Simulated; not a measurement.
Molecular dynamics of ZrH$_{2}$Cl$_{2}$O$_{2}$ (part 1 of 2)

ZrH$_{2}$Cl$_{2}$O$_{2}$, computed with RKS PBE/def2-SVP.

One setting was made poor on purpose. It belongs to a series of runs on one base structure; here: dynamics from the start. Figures and captions count atoms from 1; the log counts them from 0 in places.

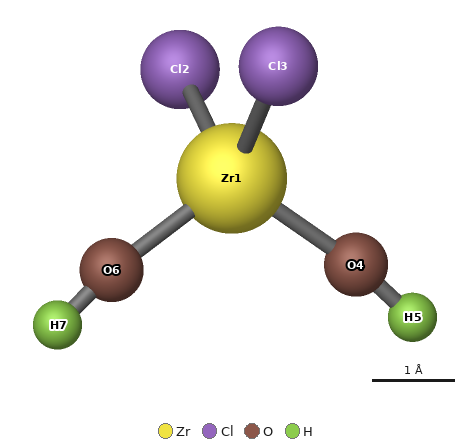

**Figure 1.** The structure as given in the input (ball-and-stick view, seen at a tilt; atoms are numbered from 1 in the order of the input). Sticks mark near contacts. Bond lengths as drawn: Cl–Zr 2.38 Å, H–O 0.97 Å and O–Zr 1.91 Å.

**Input file**
```yaml
crystal:
  periodic: [false, false, false]
  atoms:
    - { symbol: Zr, position_ang: [-0.056854, -0.043482, 0.135183] }
    - { symbol: Cl, position_ang: [0.10589, 0.285806, 2.48219] }
    - { symbol: Cl, position_ang: [2.095526, -0.017895, -0.869759] }
    - { symbol: O, position_ang: [-1.104924, 1.364726, -0.614412] }
    - { symbol: H, position_ang: [-1.722885, 1.978216, -1.03562] }
    - { symbol: O, position_ang: [-0.872203, -1.73724, -0.195587] }
    - { symbol: H, position_ang: [-1.38055, -2.526532, -0.428394] }
basis:
  gaussian: { orbitals: def2-SVP }
hamiltonian:
  xc: pbe
md:
  timestep: 3.0
  n_steps: 40
  ensemble: nve
  temperature: 300.0
  initial_velocities: maxwell_boltzmann
  seed: 235902
```

Machine: 2 threads of Intel Xeon (Sapphire Rapids), 32 GiB of memory available, shared host.

Launched with:
```bash
dft run input.yaml --threads 2 --pin off --max-ram 3072MiB --backend cpu --events-out ev --progress --plain --runs-dir out
```

**The program's output**
```
Engine: dft, x86_64-unknown-linux-gnu
Functional definition: PBE
  parameter kappa = 0.804
  parameter beta = 0.06672455060314922
  exchange = pbe_x(kappa = kappa, mu = beta*pi^2/3)
  correlation = pbe_c(beta = beta)
1070 factors; their error is unknown
mean field evaluation 1: about -30423.1820 eV, gradient 8.3e1 eV
mean field evaluation 2: about -30241.6234 eV, gradient 2.8e2 eV
mean field evaluation 4: about -30433.7286 eV, gradient 2.5e1 eV
mean field evaluation 8: about -30435.4556 eV, gradient 1.0e-1 eV
mean field evaluation 16: about -30435.4167 eV, gradient 1.2e-4 eV
mean field -30435.41670475 eV, -1118.4809340333 hartree, gradient 4.3e-5 eV, S^2 0.000000; 0 other end points of the search recorded, 0 dependent functions left out
the calculation of the forces begins
reference -30435.41678944 eV, -1118.4809371456 hartree; 32, 32 occupied and 73, 73 virtual orbitals, 1070 factors
md step     0: t =     0.00 fs  T =   300.0 K  F+E_penalty+E_count = -30435.41670475 eV  E_kin = 0.193890 eV  conserved = -30435.22281476 eV  (28 SCF iters)
these checks for a lower state are left out or cut short: starts, cluster_reference, orbital_swaps, neighbouring_geometries, increment
1070 factors; their error is unknown
mean field -30435.28161044 eV, -1118.4759694090 hartree, gradient 1.7e-5 eV, S^2 0.000000; 0 other end points of the search recorded, 0 dependent functions left out
[... from here on the field's lines of each further geometry are left out, up to the last ...]
md step     1: t =     3.00 fs  T =   397.5 K  F+E_penalty+E_count = -30435.28161044 eV  E_kin = 0.256926 eV  conserved = -30435.02468428 eV  (30 SCF iters)
md step     2: t =     6.00 fs  T =   251.5 K  F+E_penalty+E_count = -30434.37897179 eV  E_kin = 0.162576 eV  conserved = -30434.21639587 eV  (35 SCF iters)
md step     3: t =     9.00 fs  T =   995.4 K  F+E_penalty+E_count = -30435.31489870 eV  E_kin = 0.643321 eV  conserved = -30434.67157813 eV  (31 SCF iters)
md step     4: t =    12.00 fs  T = 78552.2 K  F+E_penalty+E_count = -30426.84621896 eV  E_kin = 50.768310 eV  conserved = -30376.07790920 eV  (36 SCF iters)
md step     5: t =    15.00 fs  T = 353630.9 K  F+E_penalty+E_count = -30427.48156069 eV  E_kin = 228.551627 eV  conserved = -30198.92993324 eV  (70 SCF iters)
md step     6: t =    18.00 fs  T = 343640.5 K  F+E_penalty+E_count = -30419.85198840 eV  E_kin = 222.094874 eV  conserved = -30197.75711435 eV  (54 SCF iters)
md step     7: t =    21.00 fs  T = 346052.1 K  F+E_penalty+E_count = -30422.47352603 eV  E_kin = 223.653457 eV  conserved = -30198.82006914 eV  (48 SCF iters)
md step     8: t =    24.00 fs  T = 354260.2 K  F+E_penalty+E_count = -30427.62658300 eV  E_kin = 228.958361 eV  conserved = -30198.66822174 eV  (106 SCF iters)
md step     9: t =    27.00 fs  T = 354695.5 K  F+E_penalty+E_count = -30427.59282688 eV  E_kin = 229.239669 eV  conserved = -30198.35315802 eV  (67 SCF iters)
md step    10: t =    30.00 fs  T = 352732.5 K  F+E_penalty+E_count = -30426.05636714 eV  E_kin = 227.971002 eV  conserved = -30198.08536545 eV  (47 SCF iters)
md step    11: t =    33.00 fs  T = 350685.3 K  F+E_penalty+E_count = -30423.97670455 eV  E_kin = 226.647895 eV  conserved = -30197.32880951 eV  (334 SCF iters)
md step    12: t =    36.00 fs  T = 349920.8 K  F+E_penalty+E_count = -30423.82614874 eV  E_kin = 226.153833 eV  conserved = -30197.67231526 eV  (50 SCF iters)
md step    13: t =    39.00 fs  T = 430977.8 K  F+E_penalty+E_count = -30414.31216489 eV  E_kin = 278.540940 eV  conserved = -30135.77122470 eV  (65 SCF iters)
md step    14: t =    42.00 fs  T = 726397.8 K  F+E_penalty+E_count = -30418.49791344 eV  E_kin = 469.470890 eV  conserved = -29949.02702313 eV  (144 SCF iters)
md step    15: t =    45.00 fs  T = 722298.0 K  F+E_penalty+E_count = -30415.43748492 eV  E_kin = 466.821216 eV  conserved = -29948.61626917 eV  (103 SCF iters)
md step    16: t =    48.00 fs  T = 721566.4 K  F+E_penalty+E_count = -30414.84340672 eV  E_kin = 466.348358 eV  conserved = -29948.49504827 eV  (169 SCF iters)
md step    17: t =    51.00 fs  T = 725058.8 K  F+E_penalty+E_count = -30417.64574154 eV  E_kin = 468.605473 eV  conserved = -29949.04026877 eV  (240 SCF iters)
md step    18: t =    54.00 fs  T = 724069.4 K  F+E_penalty+E_count = -30416.70864467 eV  E_kin = 467.966034 eV  conserved = -29948.74261058 eV  (245 SCF iters)
md step    19: t =    57.00 fs  T = 721034.4 K  F+E_penalty+E_count = -30414.64527064 eV  E_kin = 466.004525 eV  conserved = -29948.64074534 eV  (205 SCF iters)
md step    20: t =    60.00 fs  T = 718342.3 K  F+E_penalty+E_count = -30412.89599019 eV  E_kin = 464.264646 eV  conserved = -29948.63134455 eV  (201 SCF iters)
md step    21: t =    63.00 fs  T = 716366.7 K  F+E_penalty+E_count = -30411.62733461 eV  E_kin = 462.987785 eV  conserved = -29948.63954914 eV  (218 SCF iters)
md step    22: t =    66.00 fs  T = 714959.1 K  F+E_penalty+E_count = -30410.73397126 eV  E_kin = 462.078040 eV  conserved = -29948.65593098 eV  (411 SCF iters)
md step    23: t =    69.00 fs  T = 713946.7 K  F+E_penalty+E_count = -30410.08490101 eV  E_kin = 461.423718 eV  conserved = -29948.66118299 eV  (313 SCF iters)
md step    24: t =    72.00 fs  T = 713193.6 K  F+E_penalty+E_count = -30409.60250343 eV  E_kin = 460.937048 eV  conserved = -29948.66545564 eV  (339 SCF iters)
md step    25: t =    75.00 fs  T = 712615.4 K  F+E_penalty+E_count = -30409.23097267 eV  E_kin = 460.563345 eV  conserved = -29948.66762749 eV  (306 SCF iters)
md step    26: t =    78.00 fs  T = 712165.8 K  F+E_penalty+E_count = -30408.94142327 eV  E_kin = 460.272769 eV  conserved = -29948.66865465 eV  (397 SCF iters)
md step    27: t =    81.00 fs  T = 711822.9 K  F+E_penalty+E_count = -30408.72062956 eV  E_kin = 460.051105 eV  conserved = -29948.66952475 eV  (353 SCF iters)
md step    28: t =    84.00 fs  T = 711573.3 K  F+E_penalty+E_count = -30408.55993578 eV  E_kin = 459.889830 eV  conserved = -29948.67010595 eV  (477 SCF iters)
md step    29: t =    87.00 fs  T = 711407.7 K  F+E_penalty+E_count = -30408.45342413 eV  E_kin = 459.782783 eV  conserved = -29948.67064127 eV  (526 SCF iters)
md step    30: t =    90.00 fs  T = 711315.7 K  F+E_penalty+E_count = -30408.39471562 eV  E_kin = 459.723341 eV  conserved = -29948.67137484 eV  (529 SCF iters)
md step    31: t =    93.00 fs  T = 711282.2 K  F+E_penalty+E_count = -30408.37397050 eV  E_kin = 459.701658 eV  conserved = -29948.67231263 eV  (552 SCF iters)
md step    32: t =    96.00 fs  T = 711287.1 K  F+E_penalty+E_count = -30408.37809091 eV  E_kin = 459.704823 eV  conserved = -29948.67326785 eV  (529 SCF iters)
md step    33: t =    99.00 fs  T = 711309.3 K  F+E_penalty+E_count = -30408.39326758 eV  E_kin = 459.719167 eV  conserved = -29948.67410108 eV  (4076 SCF iters)
md step    34: t =   102.00 fs  T = 711330.0 K  F+E_penalty+E_count = -30408.40731488 eV  E_kin = 459.732603 eV  conserved = -29948.67471142 eV  (821 SCF iters)
md step    35: t =   105.00 fs  T = 711335.4 K  F+E_penalty+E_count = -30408.41115156 eV  E_kin = 459.736038 eV  conserved = -29948.67511353 eV  (1265 SCF iters)
md step    36: t =   108.00 fs  T = 711316.3 K  F+E_penalty+E_count = -30408.39901775 eV  E_kin = 459.723742 eV  conserved = -29948.67527576 eV  (1271 SCF iters)
md step    37: t =   111.00 fs  T = 711269.0 K  F+E_penalty+E_count = -30408.36839859 eV  E_kin = 459.693142 eV  conserved = -29948.67525700 eV  (853 SCF iters)
md step    38: t =   114.00 fs  T = 711194.2 K  F+E_penalty+E_count = -30408.31977239 eV  E_kin = 459.644794 eV  conserved = -29948.67497862 eV  (723 SCF iters)
md step    39: t =   117.00 fs  T = 711098.4 K  F+E_penalty+E_count = -30408.25736106 eV  E_kin = 459.582903 eV  conserved = -29948.67445756 eV  (727 SCF iters)
the calculation of the forces begins
reference -30408.18925507 eV, -1117.4803437127 hartree; 32, 32 occupied and 73, 73 virtual orbitals, 1070 factors
1070 factors; their error is unknown
mean field evaluation 1568: about -30110.5251 eV, gradient 2.4e2 eV
mean field evaluation 1600: about -30408.1888 eV, gradient 6.4e-3 eV
mean field evaluation 1632: about -30408.1891 eV, gradient 2.6e-3 eV
mean field evaluation 1664: about -30405.4287 eV, gradient 2.0e1 eV
mean field evaluation 1696: about -30408.1891 eV, gradient 1.2e-3 eV
mean field evaluation 1728: about -30408.1887 eV, gradient 1.6e-2 eV
mean field evaluation 1760: about -30408.1888 eV, gradient 4.5e-2 eV
mean field evaluation 1792: about -30408.1891 eV, gradient 7.2e-3 eV
mean field evaluation 1824: about -30408.1796 eV, gradient 4.4e-1 eV
mean field evaluation 1856: about -30408.1891 eV, gradient 3.0e-4 eV
mean field evaluation 1888: about -30407.5968 eV, gradient 3.7e0 eV
mean field evaluation 1920: about -30408.1877 eV, gradient 2.2e-1 eV
mean field evaluation 1952: about -30408.1877 eV, gradient 3.5e-2 eV
mean field evaluation 1984: about -30408.1891 eV, gradient 8.3e-6 eV
mean field evaluation 2016: about -30408.1297 eV, gradient 4.8e0 eV
mean field evaluation 2048: about -30408.1890 eV, gradient 6.1e-2 eV
mean field evaluation 2080: about -30408.1891 eV, gradient 4.7e-3 eV
mean field evaluation 2112: about -30408.1199 eV, gradient 5.2e0 eV
mean field evaluation 2144: about -30408.1891 eV, gradient 1.2e-4 eV
mean field -30408.18914970 eV, -1117.4803398407 hartree, gradient 2.0e-10 eV, S^2 0.000000; 11 other end points of the search recorded, 0 dependent functions left out
the calculation of the forces begins
reference -30408.18925507 eV, -1117.4803437127 hartree; 32, 32 occupied and 73, 73 virtual orbitals, 1070 factors
md step    40: t =   120.00 fs  T = 710994.0 K  F+E_penalty+E_count = -30408.18914970 eV  E_kin = 459.515400 eV  conserved = -29948.67374998 eV  (5705 SCF iters)
```

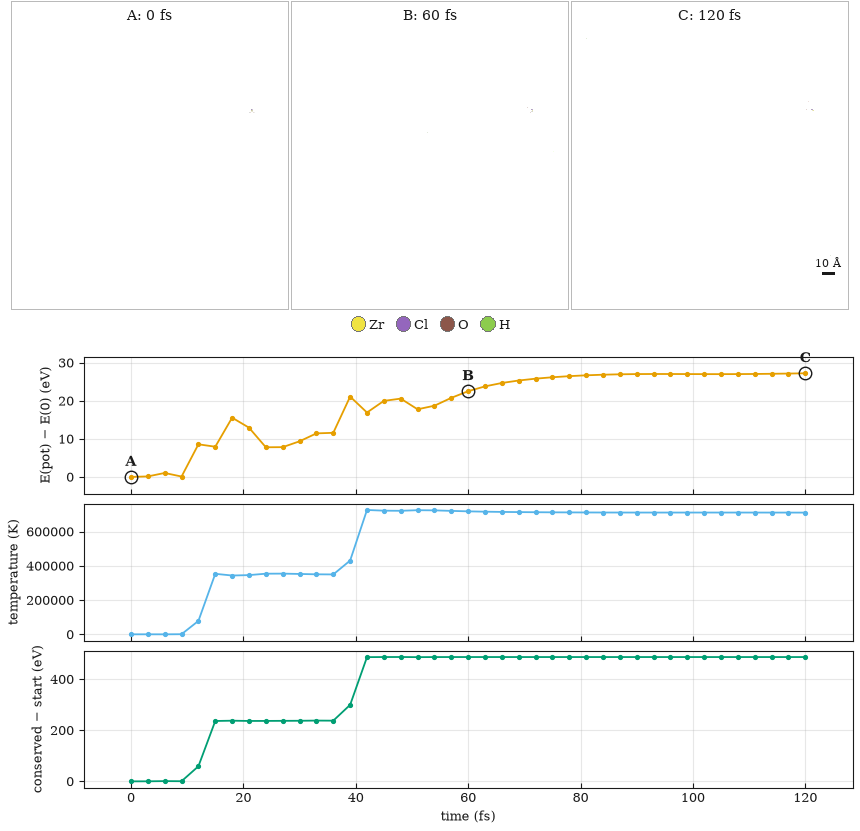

**Figure 2.** Frames of the molecular dynamics (ball-and-stick, seen at a tilt) above the curves, on which the letters mark them. The trajectory kept here has 41 frames over 120 fs. The temperature starts at 300 K, ranges from 252 to 726398 K and averages 712387 K over the second half. The potential energy ends 27.228 eV above its first value. The conserved quantity stays within 490 eV. After an unweighted best fit of the last frame on the first, the root-mean-square displacement is 98.36 Å, and H7 has moved furthest (191.26 Å).

```
Total energy: -30408.18925507 eV, -1117.4803437127 hartree
Atom 0 at     1.520089     1.904755     0.902897 Å, force     1.143617    -1.099387    -1.815252 eV/Å
Atom 1 at     0.128555     0.756604     2.182427 Å, force    -0.783831    -0.375357     0.822672 eV/Å
Atom 2 at     2.216908     0.153272    -0.590566 Å, force    -0.361325     1.440796     0.968929 eV/Å
Atom 3 at     0.802230    -2.892932    -4.127745 Å, force    -0.000236     0.029768     0.017356 eV/Å
Atom 4 at  -120.807854   123.271059    18.480335 Å, force     0.000002    -0.000001    -0.000000 eV/Å
Atom 5 at     4.501297    -7.557114     0.293433 Å, force     0.001772     0.004181     0.006296 eV/Å
Atom 6 at  -145.630452  -162.757149   -40.695572 Å, force     0.000000     0.000001    -0.000001 eV/Å
Dipole moment:    11.274376     4.991542     2.231798 e Å
```

**Trajectory as extended XYZ (Å, eV, eV/Å), 41 frames, from step=0 to step=40**
```
7
Properties=species:S:1:pos:R:3:forces:R:3 step=0 time_fs=0.0 energy=-30435.41670 temperature=300.0
Zr   -0.0569   -0.0435    0.1352   -0.0008   0.0006  -0.0004
Cl    0.1059    0.2858    2.4822   -0.0003  -0.0003  -0.0004
Cl    2.0955   -0.0179   -0.8698   -0.0005   0.0001  -0.0001
O    -1.1049    1.3647   -0.6144   -0.0001  -0.0005   0.0002
H    -1.7229    1.9782   -1.0356    0.0010  -0.0001   0.0003
O    -0.8722   -1.7372   -0.1956    0.0011   0.0004   0.0000
H    -1.3806   -2.5265   -0.4284   -0.0004  -0.0002   0.0004
7
Properties=species:S:1:pos:R:3:forces:R:3 step=1 time_fs=3.0 energy=-30435.28161 temperature=397.5
Zr   -0.0605   -0.0387    0.1329   -0.0015  -0.4666  -0.0993
Cl    0.1045    0.2852    2.4838   -0.0088  -0.0018  -0.0885
Cl    2.1060   -0.0239   -0.8719   -0.1828   0.0219   0.0827
O    -1.1091    1.3727   -0.6099   -0.0850   0.0422  -0.0063
H    -1.7587    2.0059   -0.9534    0.0976  -0.0822   0.0268
O    -0.8655   -1.7622   -0.1932    2.5274   3.8528   1.0389
H    -1.3708   -2.4819   -0.3971   -2.3468  -3.3664  -0.9542
7
Properties=species:S:1:pos:R:3:forces:R:3 step=2 time_fs=6.0 energy=-30434.37897 temperature=251.5
Zr   -0.0642   -0.0344    0.1306    0.1126  -0.6047  -0.1326
Cl    0.1031    0.2846    2.4851   -0.0149   0.0044  -0.1071
Cl    2.1161   -0.0299   -0.8738   -0.2921   0.0406   0.1274
O    -1.1138    1.3809   -0.6054   -0.0747   0.0308   0.0331
H    -1.7860    2.0266   -0.8689    0.0530  -0.0325  -0.0260
O    -0.8451   -1.7662   -0.1852   -3.2051  -4.0886  -1.1405
H    -1.5633   -2.7273   -0.4480    3.4213   4.6500   1.2456
7
Properties=species:S:1:pos:R:3:forces:R:3 step=3 time_fs=9.0 energy=-30435.31490 temperature=995.4
Zr   -0.0678   -0.0307    0.1281    0.1517  -0.9709  -0.1833
Cl    0.1016    0.2840    2.4862   -0.0254  -0.0013  -0.2065
Cl    2.1254   -0.0358   -0.8754   -0.4605   0.0604   0.1996
O    -1.1189    1.3893   -0.6008   -0.0710  -0.0241   0.0773
H    -1.8088    2.0444   -0.7867    0.0721  -0.0405  -0.0448
O    -0.8421   -1.7925   -0.1834   -0.9767  -0.6987  -0.2711
H    -1.4610   -2.5721   -0.3915    1.3098   1.6751   0.4289
7
Properties=species:S:1:pos:R:3:forces:R:3 step=4 time_fs=12.0 energy=-30426.84622 temperature=78552.2
Zr   -0.0712   -0.0278    0.1255    0.2001  -1.3150  -0.2227
Cl    0.1001    0.2834    2.4868   -0.0373  -0.0108  -0.3442
Cl    2.1336   -0.0416   -0.8765   -0.6465   0.0814   0.2798
O    -1.1244    1.3976   -0.5957   -0.0214  -0.1407   0.1434
H    -1.8254    2.0588   -0.7083    0.0824  -0.0364  -0.0630
O    -0.8444   -1.8225   -0.1831   49.4789  56.6469  14.3174
H    -1.2459   -2.2726   -0.2982  -49.0562 -55.2254 -14.1107
7
Properties=species:S:1:pos:R:3:forces:R:3 step=5 time_fs=15.0 energy=-30427.48156 temperature=353630.9
Zr   -0.0745   -0.0263    0.1226    4.4330   7.7775   1.7628
Cl    0.0985    0.2827    2.4866    0.0370   0.0962   0.7364
Cl    2.1403   -0.0472   -0.8770    0.3591   0.0898  -0.1746
O    -1.1299    1.4051   -0.5899   -1.2631   1.1537  -0.6159
H    -1.8349    2.0700   -0.6353   -0.0027  -0.0037  -0.1519
O    -0.5782   -1.5451   -0.1050   -3.5663  -9.1152  -1.5577
H    -5.2568   -6.7307   -1.4204    0.0030   0.0016   0.0009
7
Properties=species:S:1:pos:R:3:forces:R:3 step=6 time_fs=18.0 energy=-30419.85199 temperature=343640.5
Zr   -0.0735   -0.0173    0.1215   12.5947  47.4465   6.9766
Cl    0.0970    0.2823    2.4881    0.0032   0.0081   0.9335
Cl    2.1478   -0.0525   -0.8778    0.4277   0.0645  -0.2272
O    -1.1424    1.4189   -0.5874   -1.9429   1.2703  -1.1990
H    -1.8446    2.0809   -0.5754   -0.2069   0.3085  -0.1326
O    -0.3313   -1.3171   -0.0354  -10.8759 -49.0978  -6.3513
H    -9.2675  -11.1886   -2.5426    0.0001  -0.0001   0.0000
7
Properties=species:S:1:pos:R:3:forces:R:3 step=7 time_fs=21.0 energy=-30422.47353 temperature=346052.1
Zr   -0.0605    0.0369    0.1269    5.4752  34.1242   4.5733
Cl    0.0954    0.2820    2.4919    0.0142   0.1238   0.8965
Cl    2.1564   -0.0577   -0.8792    0.5148   0.3603  -0.2328
O    -1.1654    1.4395   -0.5914   -2.6353   1.8320  -1.3085
H    -1.8721    2.1184   -0.5270    0.3712  -0.2455  -0.1428
O    -0.1434   -1.3556   -0.0003   -3.7403 -36.1948  -3.7856
H   -13.2782  -15.6465   -3.6647    0.0001   0.0000   0.0000
7
Properties=species:S:1:pos:R:3:forces:R:3 step=8 time_fs=24.0 energy=-30427.62658 temperature=354260.2
Zr   -0.0424    0.1235    0.1368    2.1023   4.0210   1.2029
Cl    0.0940    0.2819    2.4980   -0.0539   0.1557   0.6900
Cl    2.1662   -0.0620   -0.8812    0.2624   0.2980  -0.2226
O    -1.2026    1.4701   -0.6025   -0.5170   0.0405  -0.7513
H    -1.8677    2.1347   -0.4908   -0.9807   0.8801  -0.1532
O     0.0242   -1.5906    0.0143   -0.8132  -5.3954  -0.7658
H   -17.2889  -20.1044   -4.7869    0.0001   0.0001   0.0000
7
Properties=species:S:1:pos:R:3:forces:R:3 step=9 time_fs=27.0 energy=-30427.59283 temperature=354695.5
Zr   -0.0222    0.2139    0.1477    1.7832  -3.5995   0.2804
Cl    0.0924    0.2822    2.5057   -0.1017   0.3542  -0.0243
Cl    2.1766   -0.0655   -0.8838   -0.4487   0.3184   0.1547
O    -1.2427    1.5009   -0.6177   -1.8048   1.5606   0.3415
H    -1.9477    2.2268   -0.4678    1.4527  -1.6015  -0.4944
O     0.1873   -1.8549    0.0247   -0.8807   2.9678  -0.2579
H   -21.2996  -24.5623   -5.9090    0.0000   0.0000   0.0000
7
Properties=species:S:1:pos:R:3:forces:R:3 step=10 time_fs=30.0 energy=-30426.05637 temperature=352732.5
Zr   -0.0003    0.3009    0.1590    1.6179  -4.2281  -0.3226
Cl    0.0905    0.2834    2.5134   -0.1056   0.4031  -0.2844
Cl    2.1860   -0.0683   -0.8859   -0.8607   0.5826   0.3590
O    -1.2926    1.5402   -0.6310    3.8773  -4.1065  -0.2856
H    -1.9026    2.1810   -0.4875   -3.4484   3.5230   0.6051
O     0.3457   -2.1030    0.0337   -1.0806   3.8259  -0.0714
H   -25.3103  -29.0202   -7.0312    0.0000   0.0000   0.0000
```

Time and hardware: the PBE/def2-SVP dynamics run behind this (7 atoms in its input) took 11 min of wall time on 2 threads of Intel Xeon Platinum 8488C (Sapphire Rapids). The machine was shared with other jobs. The program was a development build.
